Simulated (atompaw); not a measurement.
## Al: pseudopotential generation

- system: aluminium (Al, Z = 13), core [Ne], reference valence 3s1 3p2, valence charge 3.
- method: PAW (atompaw) potential, LDA (PW92), scalar-relativistic, made with atompaw 4.2.0.5

**Input file**
```
Al 13
LDA-PW scalarrelativistic loggrid 1500 logderivrange -3 5 201
3 3 0 0 0 0
3 0 1
3 1 2
0 0 0
c
c
v
c
v
2
2.55 2.35 2.25 2.30
y
2.25
n
y
0.5
n
y
-0.1
y
0.55
n
custom rrkj gramschmidtortho besselshape
3 0 troulliermartins
2.55
1.55
2.55
2.55
2.50
2.55
```

The lines that ask for output files, and the closing END, are left off the end of the input.

Hardware: 1 CPU thread, shared host.

Launched with:
```bash
atompaw < Al.input > Al.log
```

**Output**
```
 Completed calculations for Al (AE)

 Exchange-correlation type: LDA, Perdew-Wang correlation

 Radial integration grid is logarithmic
 r0 =   6.0512684E-04 h =   7.8666489E-03   n =      1500 rmax =   8.0000000E+01

 Scalar relativistic calculation

 AEatom converged in  30 iterations
   nz     =  13.00
   delta  =       5.295379225857E-17

 All Electron Orbital energies:
  n  l      occupancy      energy
  1  0      2.0000000E+00 -1.1069797E+02
  2  0      2.0000000E+00 -8.0328422E+00
  3  0      1.0000000E+00 -6.3676722E-01
  2  1      6.0000000E+00 -5.2546182E+00
  3  1      2.0000000E+00 -2.5031470E-01

 Total energy
   Total                    :     -483.15319044377799

 ---
 Completed calculations for Al (SC)

 Exchange-correlation type: LDA, Perdew-Wang correlation

 Radial integration grid is logarithmic
 r0 =   6.0512684E-04 h =   7.8666489E-03   n =      1500 rmax =   8.0000000E+01

 Scalar relativistic calculation

 SCatom converged in   1 iterations
   nz     =  13.00
   delta  =       5.545948065099E-19

 Valence Electron Orbital energies:
  n  l      occupancy      energy
   3  0      1.0000000E+00 -6.3676722E-01
   3  1      2.0000000E+00 -2.5031470E-01

 Total energy
   Total                    :     -483.15319044373757
   Valence                  :      -36.93853367516547

 PAW parameters:
       lmax =            2
         rc =    2.5502840337800681
        irc =         1062
   rc_shape =    2.3573045585510157
    rc_vloc =    2.2663606056514092
    rc_core =    2.3023095083796785
   Vloc: Norm-conserving Troullier-Martins with l= 3;e=   0.0000E+00
   Projector type: RRKJ pseudization + Gram-Schmidt ortho.
   Bessel compensation charge shape zeroed at   2.3573E+00

 Number of basis functions     6
 No.   n  nodes  l      Energy         Cp coeff         Occ
  1    3    2    0   -0.6367672E+00  0.1000000E+01  0.1000000E+01
  2  999    3    0    0.2250000E+01 -0.2065501E-02  0.0000000E+00
  3    3    1    1   -0.2503147E+00  0.1000000E+01  0.2000000E+01
  4  999    2    1    0.5000000E+00  0.1639966E-01  0.0000000E+00
  5  999    0    2   -0.1000000E+00  0.1000000E+01  0.0000000E+00
  6  999    1    2    0.5500000E+00 -0.8992903E-01  0.0000000E+00

 Eigenvalues of overlap operator (in the basis of projectors):
    1        1.27996837E-01
    2        8.17726642E-01
    3        5.26932502E+00
    4        5.50346290E+00
    5        7.69726976E+01
    6        3.62483737E+06

 Orbital leakage outside PAW augmentation regions
   orb  is_core?  %out_of_sphere
   1 0    T          -0.00
   2 0    T           0.00
   3 0    F          41.21
   2 1    T           0.02
   3 1    F          65.64

 Summary of PAW energies
   Total valence energy     :    -36.93927252061597
   Smooth energy            :      3.12553791107079
   One center               :    -40.06481043168677
   Smooth kinetic           :      1.66881796219236
   Vloc energy              :     -0.33068131440859
   Smooth exch-corr         :     -1.36107912832263
   One-center xc            :    -33.49468992103608

  Detected negative values for pseudo core + nhat
    which may cause trouble
  Please try reducing rc_core and or adjusting compensation charge shape
```

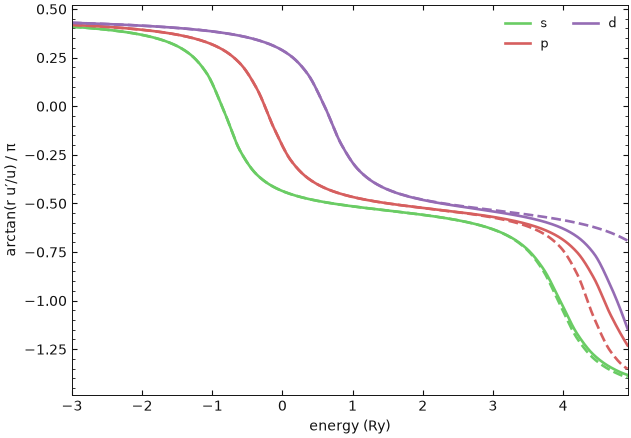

Figure 1. Unwrapped phase arctan(r u′/u) in units of π against energy, all-electron (solid) and pseudo (dashed); the pseudo phase is matched to the all-electron one at the reference energy. Here u = r R(r).

- Poles, where the radial function vanishes at the test radius: s: all-electron at 0.7 Ry, pseudo at 0.7 Ry; p: all-electron at 1.5 Ry, pseudo at 1.5 Ry; d: all-electron at 2.3 Ry, pseudo at 2.3 Ry.
- Range over which the phases agree within 0.05 rad: s: up to about 3.8 Ry; p: up to about 3.6 Ry; d: up to about 3.5 Ry.

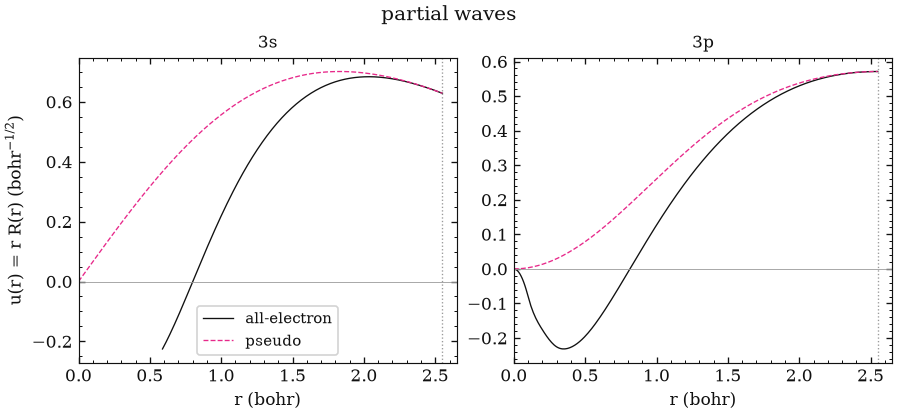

Figure 2. Pseudo-waves (dashed) against the all-electron radial functions (solid). Dotted lines mark the matching radii. The innermost oscillations of some all-electron curves aren't drawn. Pseudo-waves: 3s has no node; 3p has no node.

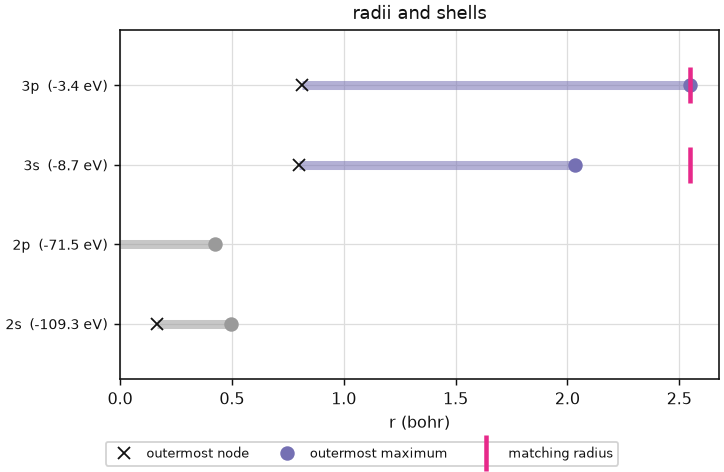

Figure 3. Outer shells of the all-electron reference atom: each bar runs from the outermost node (or the nucleus) to the outermost maximum of u(r); the tick is the radius chosen for the pseudo-wave. Shells without a tick have no pseudo-wave of their own. Levels, nodes and maxima are from ld1.x, scalar-relativistic.

- Radii against the shells: 3s: 2.55 bohr, outside the maximum; 3p: 2.55 bohr, outside the maximum.

**Summary**

- outcome: generated
- cutoffs needed: 6 Ry or less and 10 Ry (the cutoffs, on a coarse ladder, from which the occupation-weighted sum of valence levels, in a spherical-Bessel basis at the reference potential, stays within 10 and 1 mRy of its value at 400 Ry); ghost states and empty shells don't enter this sum
- ghost test: no ghost state below the valence levels in the s, p, d, f channels (spherical-Bessel basis up to 400 Ry, 20 bohr box)
- lowest eigenvalue of the overlap operator S in a Bessel basis (separate test): 0.48 (s channel)
- overlap eigenvalues printed by atompaw (projector basis): 0.128, 0.818, 5.27, 5.5, 77, 3.62e+06
- warning: the pseudo core plus compensation charge is negative at some radii, so no UPF file was written
- share of each valence orbital outside the PAW sphere: 3s 41 %, 3p 66 %
- range over which the phases arctan(r u′/u) at the test radius agree within 0.05 rad (a looser test near the poles than one of phase shifts): s: up to about 3.8 Ry; p: up to about 3.6 Ry; d: up to about 3.5 Ry
- valence energy, all-electron and PAW: −36.9385 and −36.9393 Ry
- wall time: 1.1 s

**Notes**

The largest overlap eigenvalue is huge, which shows projectors of very large norm; these can arise where the partial waves of a channel are much alike inside the sphere.
